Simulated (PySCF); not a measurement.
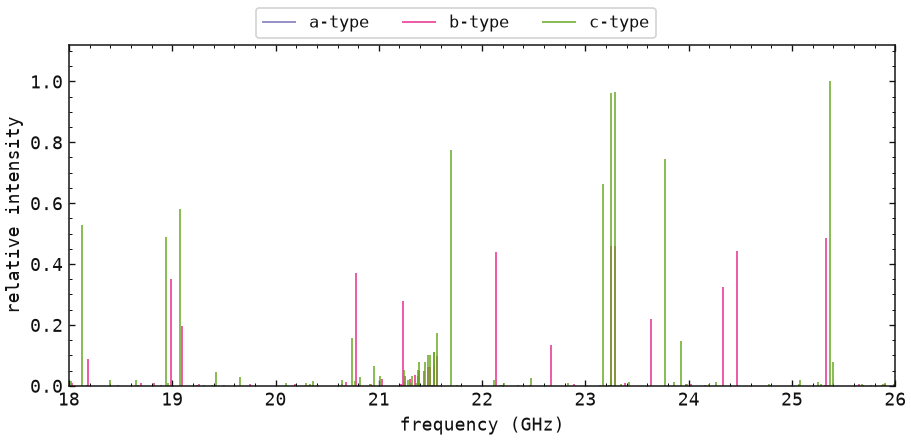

C₅H₂F₂, SMILES C#C[C@]1(F)C=C1F. Simulated rotational absorption lines between 18 and 26 GHz at 3 K: rigid rotor with the equilibrium constants and dipole of one optimised conformer (PBE0-D3(BJ)/def2-SVP, PySCF 2.14.0), commonest isotopes; no centrifugal distortion, hyperfine structure, internal rotation or nuclear-spin weights; lines within 1 MHz of each other are summed. Lines of different type are drawn apart.

What are the rotational constants, and what kind of rotor is it?

Answer. Rotational constants A, B, C = 4.278, 2.035, 1.713 GHz; Ray's κ = −0.75, an asymmetric top on the prolate side.

Assign the strongest lines, as J(Ka,Kc).

Answer.
| GHz | upper | lower | type | relative intensity |
| --- | --- | --- | --- | --- |
| 25.37 | 5(2,3) | 4(1,3) | c | 1.00 |
| 23.28 | 3(3,1) | 2(2,1) | c | 0.96 |
| 23.25 | 3(3,0) | 2(2,0) | c | 0.96 |
| 21.70 | 4(2,2) | 3(1,2) | c | 0.77 |
| 23.77 | 5(1,4) | 4(0,4) | c | 0.74 |
| 23.17 | 4(2,3) | 3(1,3) | c | 0.66 |
| 19.08 | 4(1,3) | 3(0,3) | c | 0.58 |
| 18.13 | 3(2,1) | 2(1,1) | c | 0.53 |

Note: coarse grid, loose stop and no frequency check, small forces are noise and the end may be a saddle.

Run time: the PBE0-D3(BJ)/def2-SVP geometry optimisation behind this (9 atoms in its input) needed 30 s (wall time) on one thread of Arm Neoverse V1, with a peak memory of 0.44 GiB. The host was shared with other jobs.
